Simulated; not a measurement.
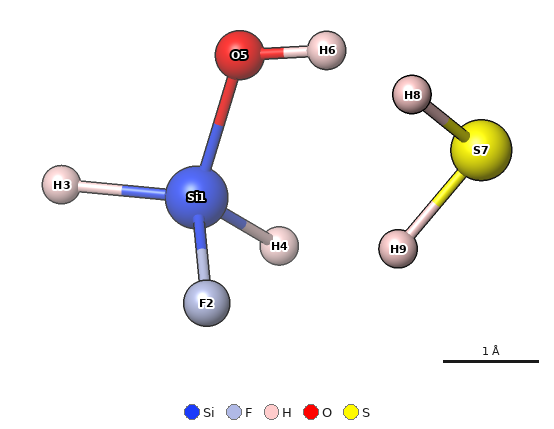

The input geometry (ball-and-stick view, seen at a tilt; atoms are numbered from 1 in the order of the input).

**Nudged elastic band, with input and output: SiH5SOF (part 1 of 2)**

SiH5SOF, computed with RKS BLYP/6-31G*.

The run did not end well. It belongs to a series of runs on one base structure; here: band between the two ends.

Input
```yaml
crystal:
  periodic: [false, false, false]
  atoms:
    - { symbol: Si, position_ang: [-0.199504, 0.422735, -0.238311] }
    - { symbol: F, position_ang: [1.032517, 0.419967, 0.838972] }
    - { symbol: H, position_ang: [0.160561, 1.297292, -1.386403] }
    - { symbol: H, position_ang: [-1.390878, 0.928267, 0.512838] }
    - { symbol: O, position_ang: [-0.424049, -1.092679, -0.876935] }
    - { symbol: H, position_ang: [-0.614754, -1.798744, -0.216691] }
    - { symbol: S, position_ang: [0.281204, -2.947363, 1.967676] }
    - { symbol: H, position_ang: [1.285426, -3.508801, 1.237929] }
    - { symbol: H, position_ang: [0.944676, -1.761974, 2.075925] }
basis:
  gaussian: { orbitals: "6-31G*" }
hamiltonian:
  xc: blyp
neb:
  order_check: false
  images: 9
  f_tol: 0.05
  max_iterations: 58
  optimiser: fire
  climbing: true
  final_atoms:
    - { symbol: Si, position_ang: [0.32884734, -0.25031054, -0.31081857] }
    - { symbol: F, position_ang: [-0.19488025, -1.42551214, 2.58028759] }
    - { symbol: H, position_ang: [0.30823205, 0.07602183, -1.76804661] }
    - { symbol: H, position_ang: [0.45424521, 0.96279113, 0.53548202] }
    - { symbol: O, position_ang: [-1.17671938, -0.89915784, 0.18666081] }
    - { symbol: H, position_ang: [-1.4649947, -1.68281129, -0.32758631] }
    - { symbol: S, position_ang: [1.94253931, -1.66414714, -0.07344971] }
    - { symbol: H, position_ang: [1.68137081, -1.83487579, 1.25734827] }
    - { symbol: H, position_ang: [-0.8034414, -1.32329821, 1.8351225] }
  initial_path:
    images:
      - { positions_ang: [[-0.199504, 0.422735, -0.238311], [1.032517, 0.419967, 0.838972], [0.160561, 1.297292, -1.386403], [-1.390878, 0.928267, 0.512838], [-0.424049, -1.092679, -0.876935], [-0.614754, -1.798744, -0.216691], [0.281204, -2.947363, 1.967676], [1.285426, -3.508801, 1.237929], [0.944676, -1.761974, 2.075925]] }
      - { positions_ang: [[-0.19319238, 0.33488605, -0.1811397], [0.85735466, 0.3304957, 1.06320902], [0.34839371, 1.06583384, -1.24110318], [-1.32334852, 0.96127934, 0.35246374], [-0.51668148, -1.1669548, -0.7827499], [-0.72231578, -1.83536432, -0.08946365], [0.51151546, -2.72087458, 1.68462389], [1.18232264, -3.41664289, 1.09815058], [0.93115069, -1.59395834, 2.0110092]] }
      - { positions_ang: [[-0.18688076, 0.2470371, -0.12396841], [0.68219233, 0.2410244, 1.28744604], [0.53622642, 0.83437568, -1.09580337], [-1.25581904, 0.99429168, 0.19208948], [-0.60931396, -1.2412306, -0.6885648], [-0.82987757, -1.87198464, 0.0377637], [0.74182692, -2.49438615, 1.40157179], [1.07921929, -3.32448478, 0.95837217], [0.91762538, -1.42594268, 1.94609339]] }
      - { positions_ang: [[-0.18056914, 0.15918814, -0.06679711], [0.50702999, 0.1515531, 1.51168307], [0.72405912, 0.60291752, -0.95050355], [-1.18828957, 1.02730402, 0.03171522], [-0.70194644, -1.3155064, -0.5943797], [-0.93743935, -1.90860497, 0.16499105], [0.97213838, -2.26789773, 1.11851968], [0.97611593, -3.23232667, 0.81859375], [0.90410007, -1.25792702, 1.88117759]] }
      - { positions_ang: [[-0.17425752, 0.07133919, -0.00962581], [0.33186765, 0.06208179, 1.73592009], [0.91189183, 0.37145936, -0.80520373], [-1.12076009, 1.06031636, -0.12865903], [-0.79457892, -1.38978219, -0.5001946], [-1.04500114, -1.94522529, 0.2922184], [1.20244984, -2.0414093, 0.83546758], [0.87301258, -3.14016855, 0.67881534], [0.89057476, -1.08991136, 1.81626178]] }
      - { positions_ang: [[-0.1679459, -0.01650976, 0.04754549], [0.15670531, -0.02738951, 1.96015711], [1.09972454, 0.1400012, -0.65990392], [-1.05323061, 1.0933287, -0.28903329], [-0.88721139, -1.46405799, -0.4060095], [-1.15256292, -1.98184561, 0.41944574], [1.4327613, -1.81492088, 0.55241547], [0.76990922, -3.04801044, 0.53903692], [0.87704945, -0.9218957, 1.75134598]] }
      - { positions_ang: [[-0.06858725, -0.06326992, -0.02412733], [0.0863882, -0.30701403, 2.08418321], [0.94142604, 0.12720532, -0.88153246], [-0.75173545, 1.06722118, -0.12413023], [-0.94511299, -1.35107796, -0.28747544], [-1.21504927, -1.92203875, 0.27003933], [1.5347169, -1.78476613, 0.42724244], [0.95220154, -2.80538351, 0.68269919], [0.54095128, -1.0021762, 1.76810128]] }
      - { positions_ang: [[0.0307714, -0.11003007, -0.09580014], [0.01607109, -0.58663856, 2.2082093], [0.78312754, 0.11440945, -1.10316099], [-0.45024028, 1.04111367, 0.04077283], [-1.00301459, -1.23809793, -0.16894138], [-1.27753563, -1.86223188, 0.12063292], [1.6366725, -1.75461138, 0.3020694], [1.13449386, -2.56275658, 0.82636146], [0.20485311, -1.08245671, 1.78485659]] }
      - { positions_ang: [[0.13013004, -0.15679023, -0.16747295], [-0.05424602, -0.86626308, 2.3322354], [0.62482905, 0.10161358, -1.32478953], [-0.14874512, 1.01500615, 0.2056759], [-1.06091619, -1.1251179, -0.05040731], [-1.34002199, -1.80242502, -0.02877349], [1.73862811, -1.72445664, 0.17689637], [1.31678617, -2.32012965, 0.97002373], [-0.13124506, -1.16273721, 1.80161189]] }
      - { positions_ang: [[0.22948869, -0.20355039, -0.23914576], [-0.12456314, -1.14588761, 2.4562615], [0.46653055, 0.0888177, -1.54641807], [0.15275005, 0.98889864, 0.37057896], [-1.11881779, -1.01213787, 0.06812675], [-1.40250834, -1.74261816, -0.1781799], [1.84058371, -1.69430189, 0.05172333], [1.49907849, -2.07750272, 1.113686], [-0.46734323, -1.24301771, 1.8183672]] }
      - { positions_ang: [[0.32884734, -0.25031054, -0.31081857], [-0.19488025, -1.42551214, 2.58028759], [0.30823205, 0.07602183, -1.76804661], [0.45424521, 0.96279113, 0.53548202], [-1.17671938, -0.89915784, 0.18666081], [-1.4649947, -1.68281129, -0.32758631], [1.94253931, -1.66414714, -0.07344971], [1.68137081, -1.83487579, 1.25734827], [-0.8034414, -1.32329821, 1.8351225]] }
```

Machine: 1 thread of Arm Neoverse V1, 24 GiB of memory available, shared host.

Launched with:
```bash
dft run input.yaml --threads 1 --pin off --max-ram 2048MiB --backend cpu --events-out ev --progress --plain --runs-dir out
```

What the program printed
```
Engine: dft, aarch64-unknown-linux-gnu
Functional definition: BLYP
  parameter beta = 0.0042
  parameter a = 0.04918
  parameter b = 0.132
  parameter c = 0.2533
  parameter d = 0.349
  exchange = b88_x(beta = beta)
  correlation = lyp_c(a = a, b = b, c = c, d = d)
911 factors; their error is unknown
mean field evaluation 1: about -23551.8731 eV, gradient 6.3e1 eV
mean field evaluation 2: about -23520.6227 eV, gradient 1.4e2 eV
mean field evaluation 4: about -23558.4510 eV, gradient 1.2e1 eV
mean field evaluation 8: about -23558.6645 eV, gradient 1.6e-1 eV
mean field evaluation 16: about -23558.6028 eV, gradient 6.3e-5 eV
mean field -23558.60276984 eV, -865.7626831972 hartree, gradient 6.3e-5 eV, S^2 0.000000; 0 other end points of the search recorded, 0 dependent functions left out
the calculation of the forces begins
reference -23558.60312109 eV, -865.7626961052 hartree; 26, 26 occupied and 52, 52 virtual orbitals, 911 factors
911 factors; their error is unknown
mean field evaluation 32: about -23557.6376 eV, gradient 2.2e-4 eV
mean field -23557.63757383 eV, -865.7272128980 hartree, gradient 1.4e-5 eV, S^2 0.000000; 0 other end points of the search recorded, 0 dependent functions left out
[... from here on the field's lines of each further geometry are left out, up to the last ...]
NEB iter   1: max|band force component| = 5.958e1 eV/Å  barrier→ = 15.7171 eV  barrier← = 14.7519 eV  Δτ_max = 0.2000 Å  (290 SCF iters)
NEB iter   2: max|band force component| = 1.081e1 eV/Å  barrier→ = 5.9567 eV  barrier← = 4.9915 eV  Δτ_max = 0.1563 Å  (262 SCF iters)
NEB iter   3: max|band force component| = 4.527e0 eV/Å  barrier→ = 3.7220 eV  barrier← = 2.7568 eV  Δτ_max = 0.0798 Å  (286 SCF iters)
NEB iter   4: max|band force component| = 2.945e0 eV/Å  barrier→ = 3.3150 eV  barrier← = 2.3498 eV  Δτ_max = 0.0443 Å  (256 SCF iters)
NEB iter   5: max|band force component| = 2.349e0 eV/Å  barrier→ = 3.1442 eV  barrier← = 2.1790 eV  Δτ_max = 0.0358 Å  (256 SCF iters)
NEB iter   6: max|band force component| = 1.929e0 eV/Å  barrier→ = 3.0225 eV  barrier← = 2.0573 eV  Δτ_max = 0.0658 Å  (254 SCF iters)
NEB iter   7: max|band force component| = 2.071e0 eV/Å  barrier→ = 2.8624 eV  barrier← = 1.8972 eV  Δτ_max = 0.0942 Å  (256 SCF iters)
NEB iter   8: max|band force component| = 1.962e0 eV/Å  barrier→ = 2.6826 eV  barrier← = 1.7174 eV  Δτ_max = 0.1209 Å  (253 SCF iters)
NEB iter   9: max|band force component| = 1.547e0 eV/Å  barrier→ = 2.5603 eV  barrier← = 1.5951 eV  Δτ_max = 0.0242 Å  (256 SCF iters)
NEB iter  10: max|band force component| = 1.278e0 eV/Å  barrier→ = 2.5282 eV  barrier← = 1.5630 eV  Δτ_max = 0.0195 Å  (258 SCF iters)
NEB iter  11: max|band force component| = 1.058e0 eV/Å  barrier→ = 2.5102 eV  barrier← = 1.5451 eV  Δτ_max = 0.0352 Å  (257 SCF iters)
NEB iter  12: max|band force component| = 7.575e-1 eV/Å  barrier→ = 2.4827 eV  barrier← = 1.5175 eV  Δτ_max = 0.0463 Å  (258 SCF iters)
NEB iter  13: max|band force component| = 8.607e-1 eV/Å  barrier→ = 2.4471 eV  barrier← = 1.4819 eV  Δτ_max = 0.0597 Å  (254 SCF iters)
NEB iter  14: max|band force component| = 9.246e-1 eV/Å  barrier→ = 2.4123 eV  barrier← = 1.4472 eV  Δτ_max = 0.0705 Å  (255 SCF iters)
NEB iter  15: max|band force component| = 5.564e-1 eV/Å  barrier→ = 2.3785 eV  barrier← = 1.4133 eV  Δτ_max = 0.0779 Å  (250 SCF iters)
NEB iter  16: max|band force component| = 9.897e-1 eV/Å  barrier→ = 2.3528 eV  barrier← = 1.3876 eV  Δτ_max = 0.0882 Å  (256 SCF iters)
NEB iter  17: max|band force component| = 1.253e0 eV/Å  barrier→ = 2.3327 eV  barrier← = 1.3675 eV  Δτ_max = 0.0970 Å  (253 SCF iters)
NEB iter  18: max|band force component| = 1.222e0 eV/Å  barrier→ = 2.3142 eV  barrier← = 1.3490 eV  Δτ_max = 0.1345 Å  (252 SCF iters)
NEB iter  19: max|band force component| = 1.433e0 eV/Å  barrier→ = 2.2965 eV  barrier← = 1.3313 eV  Δτ_max = 0.0367 Å  (251 SCF iters)
NEB iter  20: max|band force component| = 7.354e-1 eV/Å  barrier→ = 2.2889 eV  barrier← = 1.3237 eV  Δτ_max = 0.0244 Å  (254 SCF iters)
NEB iter  21: max|band force component| = 4.852e-1 eV/Å  barrier→ = 2.2819 eV  barrier← = 1.3167 eV  CI = image 6  Δτ_max = 0.0253 Å  (255 SCF iters)
NEB iter  22: max|band force component| = 6.015e-1 eV/Å  barrier→ = 2.2766 eV  barrier← = 1.3114 eV  CI = image 6  Δτ_max = 0.0347 Å  (251 SCF iters)
NEB iter  23: max|band force component| = 3.376e-1 eV/Å  barrier→ = 2.2759 eV  barrier← = 1.3108 eV  CI = image 6  Δτ_max = 0.0411 Å  (244 SCF iters)
NEB iter  24: max|band force component| = 3.716e-1 eV/Å  barrier→ = 2.2794 eV  barrier← = 1.3142 eV  CI = image 6  Δτ_max = 0.0122 Å  (255 SCF iters)
NEB iter  25: max|band force component| = 4.524e-1 eV/Å  barrier→ = 2.2796 eV  barrier← = 1.3144 eV  CI = image 6  Δτ_max = 0.0140 Å  (253 SCF iters)
NEB iter  26: max|band force component| = 7.377e-1 eV/Å  barrier→ = 2.2798 eV  barrier← = 1.3146 eV  CI = image 6  Δτ_max = 0.0055 Å  (252 SCF iters)
NEB iter  27: max|band force component| = 2.920e-1 eV/Å  barrier→ = 2.2793 eV  barrier← = 1.3141 eV  CI = image 6  Δτ_max = 0.0073 Å  (235 SCF iters)
NEB iter  28: max|band force component| = 3.737e-1 eV/Å  barrier→ = 2.2791 eV  barrier← = 1.3139 eV  CI = image 6  Δτ_max = 0.0029 Å  (233 SCF iters)
NEB iter  29: max|band force component| = 2.378e-1 eV/Å  barrier→ = 2.2788 eV  barrier← = 1.3136 eV  CI = image 6  Δτ_max = 0.0047 Å  (203 SCF iters)
NEB iter  30: max|band force component| = 2.278e-1 eV/Å  barrier→ = 2.2785 eV  barrier← = 1.3133 eV  CI = image 6  Δτ_max = 0.0019 Å  (227 SCF iters)
NEB iter  31: max|band force component| = 2.285e-1 eV/Å  barrier→ = 2.2783 eV  barrier← = 1.3131 eV  CI = image 6  Δτ_max = 0.0039 Å  (195 SCF iters)
NEB iter  32: max|band force component| = 2.295e-1 eV/Å  barrier→ = 2.2779 eV  barrier← = 1.3127 eV  CI = image 6  Δτ_max = 0.0060 Å  (201 SCF iters)
NEB iter  33: max|band force component| = 2.376e-1 eV/Å  barrier→ = 2.2772 eV  barrier← = 1.3120 eV  CI = image 6  Δτ_max = 0.0082 Å  (209 SCF iters)
NEB iter  34: max|band force component| = 2.250e-1 eV/Å  barrier→ = 2.2761 eV  barrier← = 1.3109 eV  CI = image 6  Δτ_max = 0.0103 Å  (225 SCF iters)
NEB iter  35: max|band force component| = 2.125e-1 eV/Å  barrier→ = 2.2746 eV  barrier← = 1.3094 eV  CI = image 6  Δτ_max = 0.0122 Å  (237 SCF iters)
NEB iter  36: max|band force component| = 2.294e-1 eV/Å  barrier→ = 2.2726 eV  barrier← = 1.3074 eV  CI = image 6  Δτ_max = 0.0154 Å  (236 SCF iters)
NEB iter  37: max|band force component| = 2.101e-1 eV/Å  barrier→ = 2.2697 eV  barrier← = 1.3045 eV  CI = image 6  Δτ_max = 0.0197 Å  (234 SCF iters)
NEB iter  38: max|band force component| = 2.179e-1 eV/Å  barrier→ = 2.2655 eV  barrier← = 1.3003 eV  CI = image 6  Δτ_max = 0.0253 Å  (248 SCF iters)
NEB iter  39: max|band force component| = 2.015e-1 eV/Å  barrier→ = 2.2596 eV  barrier← = 1.2944 eV  CI = image 6  Δτ_max = 0.0321 Å  (248 SCF iters)
NEB iter  40: max|band force component| = 2.430e-1 eV/Å  barrier→ = 2.2515 eV  barrier← = 1.2863 eV  CI = image 6  Δτ_max = 0.0393 Å  (250 SCF iters)
NEB iter  41: max|band force component| = 1.934e-1 eV/Å  barrier→ = 2.2403 eV  barrier← = 1.2751 eV  CI = image 6  Δτ_max = 0.0494 Å  (250 SCF iters)
NEB iter  42: max|band force component| = 1.902e-1 eV/Å  barrier→ = 2.2250 eV  barrier← = 1.2598 eV  CI = image 6  Δτ_max = 0.0616 Å  (247 SCF iters)
NEB iter  43: max|band force component| = 1.959e-1 eV/Å  barrier→ = 2.2034 eV  barrier← = 1.2382 eV  CI = image 6  Δτ_max = 0.0732 Å  (249 SCF iters)
NEB iter  44: max|band force component| = 3.694e-1 eV/Å  barrier→ = 2.1734 eV  barrier← = 1.2082 eV  CI = image 6  Δτ_max = 0.0907 Å  (245 SCF iters)
NEB iter  45: max|band force component| = 1.044e0 eV/Å  barrier→ = 2.1327 eV  barrier← = 1.1675 eV  CI = image 6  Δτ_max = 0.0391 Å  (252 SCF iters)
NEB iter  46: max|band force component| = 2.770e0 eV/Å  barrier→ = 2.1280 eV  barrier← = 1.1628 eV  CI = image 6  Δτ_max = 0.0256 Å  (246 SCF iters)
NEB iter  47: max|band force component| = 2.183e-1 eV/Å  barrier→ = 2.1252 eV  barrier← = 1.1600 eV  CI = image 6  Δτ_max = 0.0247 Å  (249 SCF iters)
NEB iter  48: max|band force component| = 1.967e0 eV/Å  barrier→ = 2.1226 eV  barrier← = 1.1574 eV  CI = image 6  Δτ_max = 0.0046 Å  (247 SCF iters)
NEB iter  49: max|band force component| = 1.622e0 eV/Å  barrier→ = 2.1218 eV  barrier← = 1.1567 eV  CI = image 6  Δτ_max = 0.0084 Å  (219 SCF iters)
NEB iter  50: max|band force component| = 9.546e-1 eV/Å  barrier→ = 2.1207 eV  barrier← = 1.1555 eV  CI = image 6  Δτ_max = 0.0106 Å  (239 SCF iters)
NEB iter  51: max|band force component| = 2.153e-1 eV/Å  barrier→ = 2.1195 eV  barrier← = 1.1543 eV  CI = image 6  Δτ_max = 0.0006 Å  (238 SCF iters)
NEB iter  52: max|band force component| = 2.119e-1 eV/Å  barrier→ = 2.1192 eV  barrier← = 1.1540 eV  CI = image 6  Δτ_max = 0.0011 Å  (164 SCF iters)
NEB iter  53: max|band force component| = 2.057e-1 eV/Å  barrier→ = 2.1185 eV  barrier← = 1.1533 eV  CI = image 6  Δτ_max = 0.0017 Å  (167 SCF iters)
NEB iter  54: max|band force component| = 1.982e-1 eV/Å  barrier→ = 2.1175 eV  barrier← = 1.1523 eV  CI = image 6  Δτ_max = 0.0022 Å  (172 SCF iters)
NEB iter  55: max|band force component| = 1.912e-1 eV/Å  barrier→ = 2.1162 eV  barrier← = 1.1510 eV  CI = image 6  Δτ_max = 0.0028 Å  (176 SCF iters)
NEB iter  56: max|band force component| = 1.863e-1 eV/Å  barrier→ = 2.1146 eV  barrier← = 1.1494 eV  CI = image 6  Δτ_max = 0.0033 Å  (181 SCF iters)
NEB iter  57: max|band force component| = 1.844e-1 eV/Å  barrier→ = 2.1127 eV  barrier← = 1.1475 eV  CI = image 6  Δτ_max = 0.0043 Å  (180 SCF iters)
the calculation of the forces begins
reference -23557.10025565 eV, -865.7074668191 hartree; 26, 26 occupied and 52, 52 virtual orbitals, 911 factors
these checks for a lower state are left out or cut short: starts, cluster_reference, orbital_swaps, neighbouring_geometries, increment
911 factors; their error is unknown
mean field -23557.25880749 eV, -865.7132934916 hartree, gradient 4.7e-6 eV, S^2 0.000000; 0 other end points of the search recorded, 0 dependent functions left out
the calculation of the forces begins
reference -23557.25911902 eV, -865.7133049404 hartree; 26, 26 occupied and 52, 52 virtual orbitals, 911 factors
NEB iter  58: max|band force component| = 1.852e-1 eV/Å  barrier→ = 2.1102 eV  barrier← = 1.1450 eV  CI = image 6  Δτ_max = 0.0056 Å  (192 SCF iters)
```

Timing: the BLYP/6-31G* path search behind this (9 atoms in its input) lasted 22 min of wall time on one thread of Arm Neoverse V1. The machine was shared with other jobs. The program was a development build.
